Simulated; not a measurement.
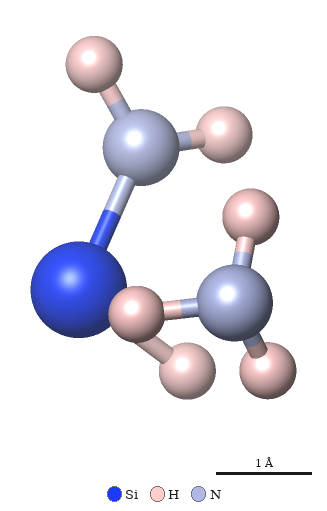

SiN₂H₆, before the relaxation. A ball-and-stick model, seen from a free direction.

The run was meant to prepare an end point of a later path (reaction) calculation, from a guessed geometry; whether the relaxed structure still is that end point isn't judged here.

Theory: RKS PBE0-D4/def2-SVP.

Input file:
```yaml
crystal:
  periodic: [false, false, false]
  atoms:
    - { symbol: Si, position_ang: [-0.761874, 0.08165, 0.528321] }
    - { symbol: H, position_ang: [1.700984, 0.01309, 1.538328] }
    - { symbol: "N", position_ang: [2.250305, -0.024699, 0.660298] }
    - { symbol: H, position_ang: [1.932774, -0.844876, 0.145903] }
    - { symbol: H, position_ang: [1.992086, 0.794588, 0.114875] }
    - { symbol: "N", position_ang: [-0.844953, 1.399384, -0.582355] }
    - { symbol: H, position_ang: [-0.754648, 1.351366, -1.591628] }
    - { symbol: H, position_ang: [-1.022737, 2.346927, -0.267233] }
    - { symbol: H, position_ang: [-0.573638, -0.987931, -0.561009] }
basis:
  gaussian: { orbitals: def2-SVP }
hamiltonian:
  xc: pbe0
  dispersion: d4
relax:
  f_tol: 0.03
  max_steps: 50
```

Run as
```bash
dft run input.yaml --threads 1 --pin off --max-ram 2048MiB --backend cpu --events-out ev --progress --plain --runs-dir out
```

Q: Where does the relaxation end?

A: The atom that moves furthest after the best rigid fit is H5 (0.20 Å). By element the largest moves are H 0.20 Å, N 0.10 Å, Si 0.02 Å. Among the contacts that change: H2–N3 1.036 → 1.016 Å. Among the angles between lasting bonds that change: H2–N3–H4 107.0° → 110.1°, H4–N3–H5 107.4° → 109.5°. After 8 accepted moves (10 points after the start) the energy has fallen by 1.86 kJ/mol. Largest force component: 0.6 eV/Å at the start, 0.022 eV/Å at the end. The line search rejected the trial steps at points 1, 7 of the run, counted from 0.

The structure at the end:

```xyz
9

Si   -0.7427    0.0667    0.5295
H     1.8184    0.0195    1.5694
N     2.1609    0.0015    0.6131
H     1.8647   -0.8545    0.1525
H     1.7972    0.8032    0.1053
N    -0.7952    1.3943   -0.5761
H    -0.6906    1.3501   -1.5843
H    -0.9835    2.3395   -0.2599
H    -0.5109   -0.9907   -0.5641
```

After the run, drawn alike:

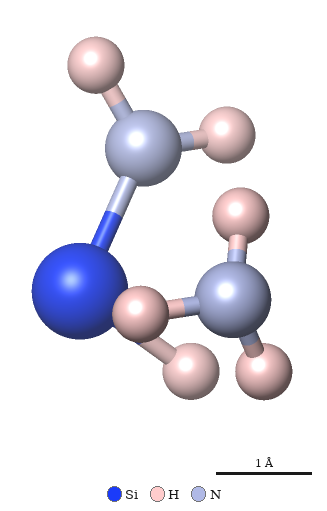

Limits of the set-up: the start holds two separate molecules, 2.6 Å apart at their closest, whose relative position is a soft coordinate.

The PBE0-D4/def2-SVP relaxation behind this (9 atoms in its input) took 28 s of wall time on one thread of Arm Neoverse V1, with a peak memory of 0.14 GiB. The host was shared, and the program was a development build.
